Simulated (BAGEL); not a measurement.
**CuCO (SMILES [O+]#[C-]->[Cu]) at ROHF/aug-cc-pVDZ (density fitting with qzvpp-jkfit)**

Aim: the vertical doublet–quartet gap of CuCO at ROHF/aug-cc-pVDZ (density fitting with qzvpp-jkfit), from 2 runs. 

Program for the calculation: BAGEL 1.2.2.

6 further runs of the same task are left out: 6 that didn't finish.

### 1 The system as given

The species is CuCO (3 atoms), meant as a doublet with charge 0. SMILES: `[O+]#[C-]->[Cu]`. Geometry: a GFN2-xTB relaxation, a rough one for these elements and not checked as a minimum.

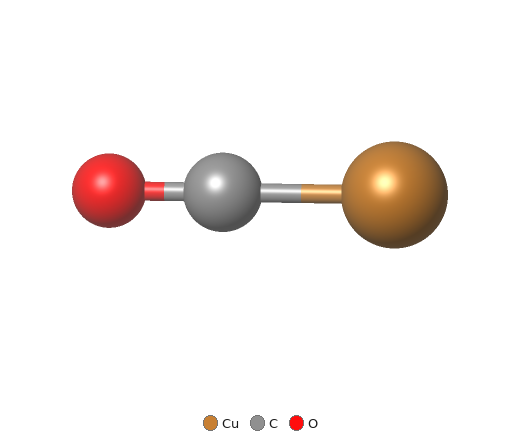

Viewed from a chosen angle; copper orange, carbon grey, oxygen red.

### 2 The energy at ROHF/aug-cc-pVDZ (density fitting with qzvpp-jkfit)

calc.json

```json
{ "bagel" : [

{
  "title" : "molecule",
  "basis" : "aug-cc-pvdz.json",
  "df_basis" : "qzvpp-jkfit",
  "angstrom" : "true",
  "geometry" : [
    { "atom" : "Cu", "xyz" : [      -0.015250,       0.020630,      -1.608240 ] },
    { "atom" : "C", "xyz" : [       0.002160,      -0.002740,       0.204610 ] },
    { "atom" : "O", "xyz" : [       0.013100,      -0.017890,       1.403630 ] }
  ]
},

{
  "title" : "rohf",
  "nopen" : 1
},

{
  "title" : "print",
  "file" : "orbitals.molden",
  "orbitals" : "true"
}

]}
```

The basis set aug-cc-pVDZ is read from a file made from the Basis Set Exchange's data (not shown).

Command:

```bash
$ BAGEL_NUM_THREADS=1 BAGEL calc.json > calc.out
```

The log of the run:

```text
* using 1 threads per process

  ===============================================================
  ===============================================================

  *** Geometry ***

  { "atom" : "Cu", "xyz" : [     -0.028818,      0.038985,     -3.039133 ] },
  { "atom" : "C", "xyz" : [      0.004082,     -0.005178,      0.386657 ] },
  { "atom" : "O", "xyz" : [      0.024755,     -0.033807,      2.652476 ] },

  Number of auxiliary basis functions:      416

  Since a DF basis is specified, we compute 2- and 3-index integrals:
    o Being stored without compression. Storage requirement is 0.037 GB

  Number of basis functions:      105
  Number of electrons      :       43

    * METHOD: MOLECULE                             0.77

  *** Open-shell HF ***

  === Nuclear Repulsion ===
   112.7230780284

      * DIIS with orbital gradients will be used.

  === ROHF iteration (aug-cc-pvdz.json) ===
      0      -1751.02199141          0.07213155           0.29
      1      -1746.51105885          0.28246205           0.32
      2      -1742.86059856          0.24315752           0.31
      3      -1748.92616555          0.18141296           0.31
      4      -1751.42424212          0.04169288           0.30
      5      -1751.59406271          0.02240116           0.29
      6      -1751.64815337          0.00995558           0.30
      7      -1751.66026099          0.00441238           0.28
      8      -1751.66430531          0.00069008           0.28
      9      -1751.66439551          0.00031383           0.29
     10      -1751.66448669          0.00008128           0.26
     11      -1751.66448473          0.00003740           0.31
     12      -1751.66448415          0.00001383           0.32
     13      -1751.66448357          0.00000756           0.29
     14      -1751.66448340          0.00000569           0.30
     15      -1751.66448339          0.00000121           0.28
     16      -1751.66448335          0.00000058           0.22
     17      -1751.66448335          0.00000035           0.27
     18      -1751.66448335          0.00000019           0.30
     19      -1751.66448335          0.00000012           0.29
     20      -1751.66448335          0.00000010           0.28
     21      -1751.66448335          0.00000007           0.25
     22      -1751.66448335          0.00000004           0.28
     23      -1751.66448335          0.00000003           0.28
     24      -1751.66448335          0.00000001           0.31
     25      -1751.66448335          0.00000001           0.30
    * SCF iteration converged.

    * S^2 (ROHF) is 0.7500

    * Permanent dipole moment:
           (   -0.012637,     0.016300,    -1.230520) a.u.

    * METHOD: ROHF                                 8.39

    * METHOD: PRINT                                0.03

  ===============================================================
```

It took 9.9 s on 1 thread of Intel Xeon at 2.50GHz (Skylake/Cascade Lake), shared host.

### 3 The quartet at the same level

calc.json

```json
{ "bagel" : [

{
  "title" : "molecule",
  "basis" : "aug-cc-pvdz.json",
  "df_basis" : "qzvpp-jkfit",
  "angstrom" : true,
  "geometry" : [
    { "atom" : "Cu", "xyz" : [   -0.015250,    0.020630,   -1.608240 ] },
    { "atom" : "C", "xyz" : [    0.002160,   -0.002740,    0.204610 ] },
    { "atom" : "O", "xyz" : [    0.013100,   -0.017890,    1.403630 ] }
  ]
},
{
  "title" : "rohf",
  "nopen" : 3
},
{
  "title" : "print",
  "file" : "orbitals.molden",
  "orbitals" : true
}

]}
```

The basis set aug-cc-pVDZ is read from a file made from the Basis Set Exchange's data (not shown).

Command:

```bash
$ BAGEL_NUM_THREADS=1 BAGEL calc.json > calc.out
```

The log of the run:

```text
* using 1 threads per process

  ===============================================================
  ===============================================================

  *** Geometry ***

  { "atom" : "Cu", "xyz" : [     -0.028818,      0.038985,     -3.039133 ] },
  { "atom" : "C", "xyz" : [      0.004082,     -0.005178,      0.386657 ] },
  { "atom" : "O", "xyz" : [      0.024755,     -0.033807,      2.652476 ] },

  Number of auxiliary basis functions:      416

  Since a DF basis is specified, we compute 2- and 3-index integrals:
    o Being stored without compression. Storage requirement is 0.037 GB

  Number of basis functions:      105
  Number of electrons      :       43

    * METHOD: MOLECULE                             0.76

  *** Open-shell HF ***

  === Nuclear Repulsion ===
   112.7230780284

      * DIIS with orbital gradients will be used.

  === ROHF iteration (aug-cc-pvdz.json) ===
      0      -1750.92162055          0.06495417           0.27
      1      -1748.95103312          0.18572805           0.31
      2      -1747.11711229          0.16893406           0.29
      3      -1751.09407285          0.07139718           0.28
      4      -1751.55105684          0.02445251           0.28
      5      -1751.62429247          0.00530427           0.23
      6      -1751.62948428          0.00123159           0.23
      7      -1751.63022094          0.00058545           0.26
      8      -1751.63044592          0.00031653           0.24
      9      -1751.63055368          0.00012132           0.26
     10      -1751.63058086          0.00004545           0.20
     11      -1751.63058708          0.00003927           0.22
     12      -1751.63059269          0.00003742           0.24
     13      -1751.63060058          0.00003521           0.27
     14      -1751.63061709          0.00003068           0.27
     15      -1751.63063722          0.00002282           0.26
     16      -1751.63065071          0.00001470           0.27
     17      -1751.63065251          0.00001083           0.28
     18      -1751.63065328          0.00000694           0.28
     19      -1751.63065458          0.00000411           0.27
     20      -1751.63065360          0.00000204           0.25
     21      -1751.63065354          0.00000113           0.23
     22      -1751.63065335          0.00000079           0.25
     23      -1751.63065321          0.00000056           0.31
     24      -1751.63065329          0.00000020           0.30
     25      -1751.63065333          0.00000014           0.25
     26      -1751.63065334          0.00000008           0.23
     27      -1751.63065332          0.00000006           0.23
     28      -1751.63065332          0.00000004           0.22
     29      -1751.63065332          0.00000003           0.25
     30      -1751.63065333          0.00000002           0.25
     31      -1751.63065333          0.00000001           0.25
     32      -1751.63065333          0.00000001           0.25
    * SCF iteration converged.

    * S^2 (ROHF) is 3.7500

    * Permanent dipole moment:
           (    0.008405,    -0.011594,     0.915377) a.u.

    * METHOD: ROHF                                 9.34

    * METHOD: PRINT                                0.02

  ===============================================================
```

Wall time 11 s (1 thread of Intel Xeon at 2.50GHz (Skylake/Cascade Lake), shared host).

### 4 What came out

Level: ROHF/aug-cc-pVDZ (density fitting with qzvpp-jkfit).

```
                                        quantity           value
                           doublet: total energy  -1751.66448 Eh
                          doublet: dipole moment          3.13 D
                                   doublet: ⟨S²⟩           0.750
                           quartet: total energy  -1751.63065 Eh
                          quartet: dipole moment          2.33 D
                                   quartet: ⟨S²⟩           3.750
vertical energy of the quartet above the doublet        0.921 eV
```

In words: At this shape the quartet lies 0.92 eV (21.2 kcal/mol) above the doublet.
